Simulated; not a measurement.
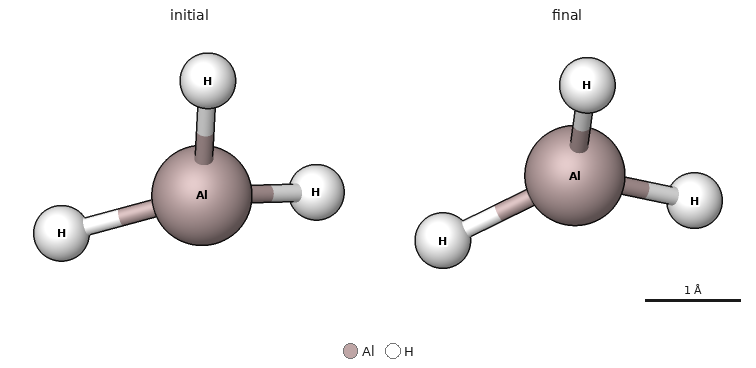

The structure of AlH3 before (left) and after (right) a relaxation, at one scale.

A ball-and-stick model, seen from a free direction.

Theory: RKS PBE0-D4/def2-TZVP.

Input file:
```yaml
crystal:
  periodic: [false, false, false]
  atoms:
    - {symbol: Al, position_ang: [-0.814982, -0.142824, -0.804082]}
    - {symbol: H, position_ang: [0.636333, 0.447509, -1.300417]}
    - {symbol: H, position_ang: [-1.129867, -1.589369, -1.367624]}
    - {symbol: H, position_ang: [-1.941761, 0.969541, -0.640150]}
basis:
  gaussian: {orbitals: def2-TZVP}
hamiltonian: {xc: pbe0, dispersion: d4}
relax: {f_tol: 0.005, max_steps: 200}
```

Summarise the run.

Al1 moves most after the best rigid fit: 0.23 Å. By element the largest moves are Al 0.23 Å, H 0.09 Å. Among the contacts that change: Al1–H2 1.644 → 1.586 Å, Al1–H4 1.592 → 1.586 Å. Bond angles that change, for instance: H2–Al1–H3 113.3° → 120.0°, H2–Al1–H4 113.9° → 120.0°, H3–Al1–H4 122.3° → 120.0°. Over 3 geometry steps the energy falls by 5.96 kcal/mol. Largest force component: 1.6 eV/Å at the start, 0.0037 eV/Å at the end. The run took of the order of 2.2 core-seconds on a shared host.
